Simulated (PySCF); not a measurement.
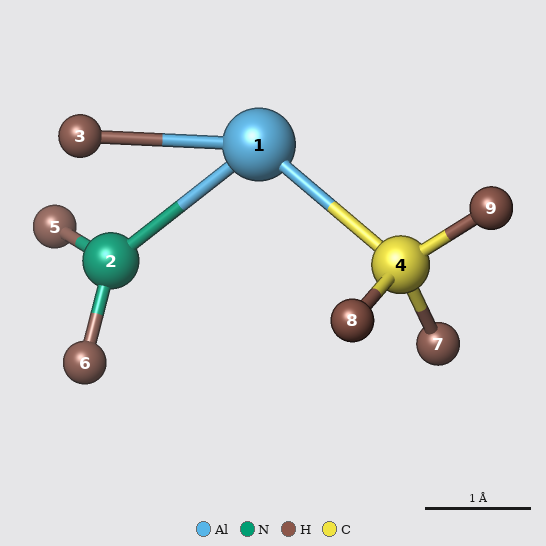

The view is orthographic, and the bar gives the scale. The computed structure is the end point of a PBE0-D4/def2-TZVP saddle-point search.

Reconstruct the coordinates (Å) as seen: x to the right, y up, z towards the viewer, origin at the mean of the atomic positions.

```xyz
9
CH6AlN
Al   0.06   1.03  -0.17
N   -1.35  -0.08  -0.81
H   -1.65   1.11  -0.05
C    1.42  -0.12   0.68
H   -1.89   0.24  -1.61
H   -1.60  -1.06  -0.61
H    1.77  -0.88  -0.03
H    0.96  -0.65   1.52
H    2.28   0.42   1.07
```

Time and hardware: the run behind this (9 atoms in its input) took 64 s on 4 threads of Arm Neoverse V1. The host was shared with other jobs.
